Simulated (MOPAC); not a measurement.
# Run report: CH5BSSi, property calculation

CH5BSSi, computed with PM6-D3, closed shell, dispersion D3, in an applied electric field, COSMO solvent dmso (MOPAC 23.2.5).

The run did not end well. The geometry: force field.

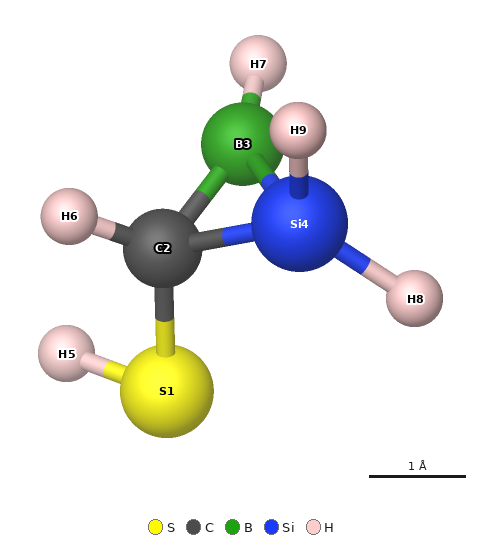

**Figure 1.** The structure as given in the input (ball-and-stick view, seen at a tilt; atoms are numbered from 1 in the order of the input).

## Input file (run.mop)
```
PM6-D3 PL 1SCF EPS=46.8 FIELD=(1.0,0.1,1.5) ITRY=4 AUX(PRECISION=6) THREADS=1


S     -1.243200 1     0.600600 1    -1.400200 1
C     -0.221700 1     0.587900 1     0.048900 1
B      1.079900 1    -0.208500 1    -0.227400 1
Si    -0.320300 1    -0.907700 1     0.970500 1
H     -0.568700 1     1.707100 1    -1.995100 1
H     -0.101800 1     1.541400 1     0.634600 1
H      2.199800 1    -0.315700 1    -0.717800 1
H     -0.889100 1    -2.091900 1     0.288500 1
H      0.153700 1    -0.959300 1     2.380900 1
```

Launched with:
```bash
mopac run.mop
```

## The program's output
```
MOPAC v23.2.5
PM6-D3 CALCULATION RESULTS

 *  PM6-D3     - CORRECT DISPERSION USING D3 METHOD
 *  FIELD      - AN EXTERNAL ELECTRIC FIELD IS TO BE USED
 *  EPS=46.8   - USE COSMO IMPLICIT SOLVATION MODEL
 *  1SCF       - DO 1 SCF AND THEN STOP
 *  THREADS=1  - MULTI-THREADING NOT USED
 *  ITRY=      - DO A MAXIMUM OF     4 ITERATIONS FOR SCF
 *  AUX        - OUTPUT AUXILIARY INFORMATION
 *  PL         - MONITOR CONVERGENCE IN DENSITY MATRIX
PM6-D3 PL 1SCF EPS=46.8 FIELD=(1.0,0.1,1.5) ITRY=4 AUX(PRECISION=6) THREADS=1

   ATOM   CHEMICAL          X               Y               Z
  NUMBER   SYMBOL      (ANGSTROMS)     (ANGSTROMS)     (ANGSTROMS)

     1       S         -1.24320000  *   0.60060000  *  -1.40020000  *
     2       C         -0.22170000  *   0.58790000  *   0.04890000  *
     3       B          1.07990000  *  -0.20850000  *  -0.22740000  *
     4      Si         -0.32030000  *  -0.90770000  *   0.97050000  *
     5       H         -0.56870000  *   1.70710000  *  -1.99510000  *
     6       H         -0.10180000  *   1.54140000  *   0.63460000  *
     7       H          2.19980000  *  -0.31570000  *  -0.71780000  *
     8       H         -0.88910000  *  -2.09190000  *   0.28850000  *
     9       H          0.15370000  *  -0.95930000  *   2.38090000  *

          CARTESIAN COORDINATES

    NO.       ATOM           X           Y           Z

     1         S         -1.2432      0.6006     -1.4002
     2         C         -0.2217      0.5879      0.0489
     3         B          1.0799     -0.2085     -0.2274
     4        Si         -0.3203     -0.9077      0.9705
     5         H         -0.5687      1.7071     -1.9951
     6         H         -0.1018      1.5414      0.6346
     7         H          2.1998     -0.3157     -0.7178
     8         H         -0.8891     -2.0919      0.2885
     9         H          0.1537     -0.9593      2.3809

           Empirical Formula: C H5 S B Si  =     9 atoms

      MOLECULAR POINT GROUP   :   C1

      RHF CALCULATION, NO. OF DOUBLY OCCUPIED LEVELS = 11

          THE ELECTRIC FIELD IS   1.00000   0.10000   1.50000 VOLTS/ANGSTROM

 ALL CONVERGERS ARE NOW FORCED ON
 SHIFT=10, PULAY ON, CAMP-KING ON
 AND ITERATION COUNTER RESET

 ITERATION   1 PLS= 0.100E+01 0.000E+00 ENERGY     3028.092496 DELTAE 2928.0924962
 ITERATION   2 PLS= 0.133E+01 0.000E+00 ENERGY      546.430269 DELTAE-2481.6622276
 ITERATION   3 PLS= 0.442E+00 0.000E+00 ENERGY      175.867806 DELTAE -370.5624628

          """""""""""""UNABLE TO ACHIEVE SELF-CONSISTENCE

          DELTAE=  -0.3706E+03     DELTAP=   0.1178E+00

 -------------------------------------------------------------------------------
 PM6-D3 PL 1SCF EPS=46.8 FIELD=(1.0,0.1,1.5) ITRY=4 AUX(PRECISION=6) THREADS=1

     A FAILURE HAS OCCURRED, TREAT RESULTS WITH CAUTION!!
      ++++----**** FAILED TO ACHIEVE SCF. ****----++++

                              PM6-D3 CALCULATION

 FOR SOME REASON THE SCF CALCULATION FAILED.

 THE RESULTS WOULD BE MEANINGLESS, SO WILL NOT BE PRINTED.
 TRY TO FIND THE REASON FOR THE FAILURE BY USING 'PL'.

 CHECK YOUR GEOMETRY AND ALSO TRY USING SHIFT OR PULAY.

 CLOSED-SHELL ORGANIC MOLECULES SHOULD HAVE GOOD SCF CONVERGENCE,
 CHECK THEIR TOTAL CHARGE WITH THE 'LEWIS' KEYWORD,
 AND CHECK THEIR PROTONATION WITH THE 'ADD-H' KEYWORD.

   ATOM   CHEMICAL          X               Y               Z
  NUMBER   SYMBOL      (ANGSTROMS)     (ANGSTROMS)     (ANGSTROMS)

     1       S         -1.24320000  *   0.60060000  *  -1.40020000  *
     2       C         -0.22170000  *   0.58790000  *   0.04890000  *
     3       B          1.07990000  *  -0.20850000  *  -0.22740000  *
     4      Si         -0.32030000  *  -0.90770000  *   0.97050000  *
     5       H         -0.56870000  *   1.70710000  *  -1.99510000  *
     6       H         -0.10180000  *   1.54140000  *   0.63460000  *
     7       H          2.19980000  *  -0.31570000  *  -0.71780000  *
     8       H         -0.88910000  *  -2.09190000  *   0.28850000  *
     9       H          0.15370000  *  -0.95930000  *   2.38090000  *

          THE SCF CALCULATION FAILED.

          UNABLE TO ACHIEVE SELF-CONSISTENCE

 *                                                                            *
 *     Error and normal termination messages reported in this calculation     *
 *                                                                            *
 * THE SCF CALCULATION FAILED.                                                *
 * UNABLE TO ACHIEVE SELF-CONSISTENCE                                         *
 * JOB ENDED NORMALLY                                                         *
 *                                                                            *

 TOTAL JOB TIME:             0.02 SECONDS

 == MOPAC DONE ==
```

## Outcome

```tsv
quantity	value
outcome	not converged
basis functions	31
hardware	1 thread of AMD EPYC (Zen 5), 64 GiB of memory available, shared host
peak memory	0.071 GiB
```

Some settings of this run were drawn to be unusual or wrong. The run did not converge. Its last values are not results. Notes on the run: THE SCF CALCULATION FAILED; UNABLE TO ACHIEVE SELF-CONSISTENCE; A FAILURE HAS OCCURRED, TREAT RESULTS WITH CAUTION!!.
